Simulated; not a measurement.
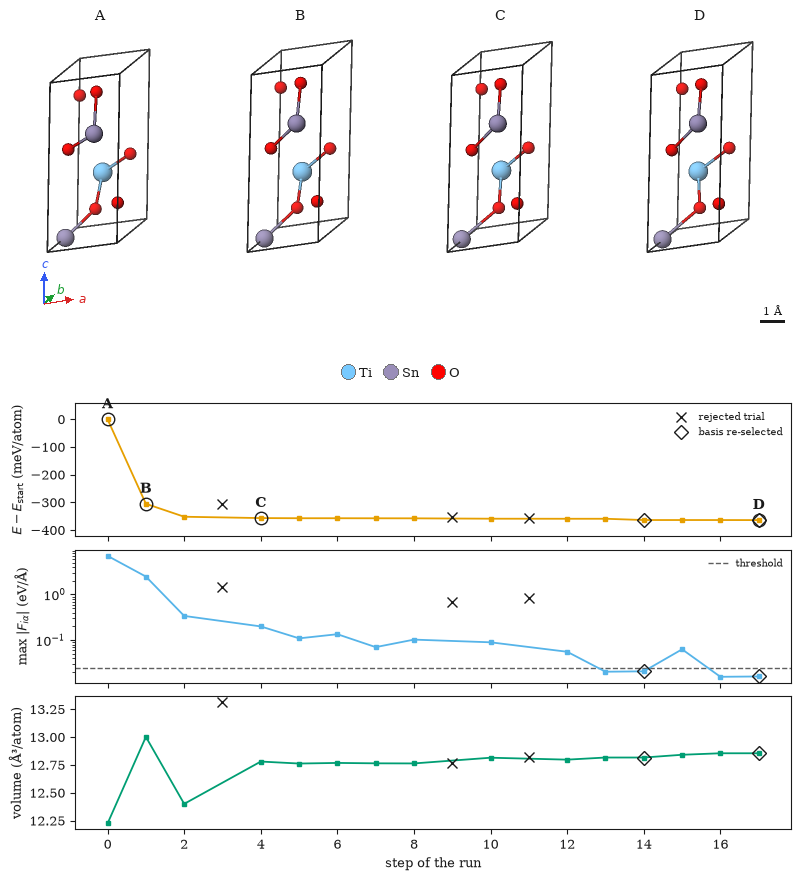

Frames of a relaxation of a crystal of TiSn2O6 (a generated structure, set up in P1) (coarse preliminary run), marked on the history of the run. The picture is a ball-and-stick view of the cell of the calculation, reduced to other axes, seen slightly off an axis. Lengths and directions refer to the drawn axes.

Theory: DFT PBE, scalar-relativistic, plane waves, PAW. (plane-wave cutoff 420 eV; k-point mesh 4 × 4 × 4; occupations gaussian; smearing width 0.1 eV; no spin polarisation; cell and atoms relaxed; force threshold 0.025 eV/Å; at most 60 steps)

### Describe the path.

The largest move relative to the cell is that of the Ti atom, 0.26 Å roughly along −a. By element the largest moves are Ti 0.26 Å, O 0.25 Å, Sn 0.20 Å. The volume changes by +5.1 %, with a 3.077 → 3.162 Å (+2.7 %), b 5.043 → 4.941 Å (−2.0 %), c 7.223 → 7.567 Å (+4.8 %), α 86.3° → 87.5°, β 79.7° → 78.4°, γ 89.9° → 89.5°. Near-neighbour distances that change, for instance: Sn–Ti 2.823 → 3.273 Å, O–Sn 1.756 → 2.060 Å, O–Sn 1.832 → 2.088 Å, O–Ti 1.879 → 2.132 Å. Bond angles that change, for instance: Ti–O–Sn 144.1° → 125.4°, O–Ti–O 106.6° → 89.5°, O–Sn–O 93.0° → 76.8°. The space group stays P1 (No. 1). After 12 accepted moves (17 points after the start) the energy has fallen by 363 meV per atom. Largest force component: 7 eV/Å at the start, 0.016 eV/Å at the end. The pressure goes from 22.64 to −0.03 GPa. The line search rejected the trial steps at points 3, 9, 11 of the run, counted from 0. The SCF was repeated twice at an unchanged geometry on a basis and grid sized afresh for the cell, which shifted the energy by 4.6 meV per atom at most. Energy changes below include the shifts from bases selected anew. From step 0 to 1: a Sn atom moves most (0.19 Å), volume +6.4 %, energy −305 meV per atom. From step 1 to 4: O atoms move most (0.13 Å), volume −1.7 %, energy −51.5 meV per atom. From step 4 to 17: the Ti atom moves most (0.16 Å), volume +0.6 %, energy −7.3 meV per atom.

| step | E − E(0), meV/atom | largest force component, eV/Å | pressure, GPa | volume, Å³/atom | note |
| --- | --- | --- | --- | --- | --- |
| 0 | 0.00 | 6.9832 | 22.64 | 12.226 |  |
| 1 | -304.71 | 2.4632 | 2.57 | 13.002 |  |
| 2 | -351.41 | 0.3396 | 3.67 | 12.401 |  |
| 3 | -304.75 | 1.4513 | -5.93 | 13.311 | rejected |
| 4 | -356.24 | 0.2001 | -0.40 | 12.781 |  |
| 5 | -356.79 | 0.1098 | -0.05 | 12.763 |  |
| 6 | -356.81 | 0.1352 | 0.06 | 12.769 |  |
| 7 | -357.00 | 0.0705 | 0.08 | 12.765 |  |
| 8 | -357.16 | 0.1030 | 0.01 | 12.764 |  |
| 9 | -353.53 | 0.6941 | 1.38 | 12.764 | rejected |
| 10 | -358.48 | 0.0899 | -0.22 | 12.816 |  |
| 11 | -355.12 | 0.8235 | 1.08 | 12.823 | rejected |
| 12 | -358.71 | 0.0558 | 0.05 | 12.798 |  |
| 13 | -358.70 | 0.0204 | -0.03 | 12.817 |  |
| 14 | -363.28 | 0.0208 | 0.45 | 12.817 | same geometry, new basis |
| 15 | -363.28 | 0.0632 | -0.01 | 12.842 |  |
| 16 | -363.32 | 0.0158 | -0.04 | 12.855 |  |
| 17 | -363.49 | 0.0161 | -0.03 | 12.855 | same geometry, new basis |

The PBE cell relaxation behind this (9 atoms in its input) took 90 s on 4 threads of Arm Neoverse V2, with a peak memory of 0.52 GiB. The command was `dft run input.yaml --threads 4 --pin off --max-ram 8192MiB --backend cpu --events-out ev --progress --plain --runs-dir out`. The host was shared, so the time is rough. The program was a development build.
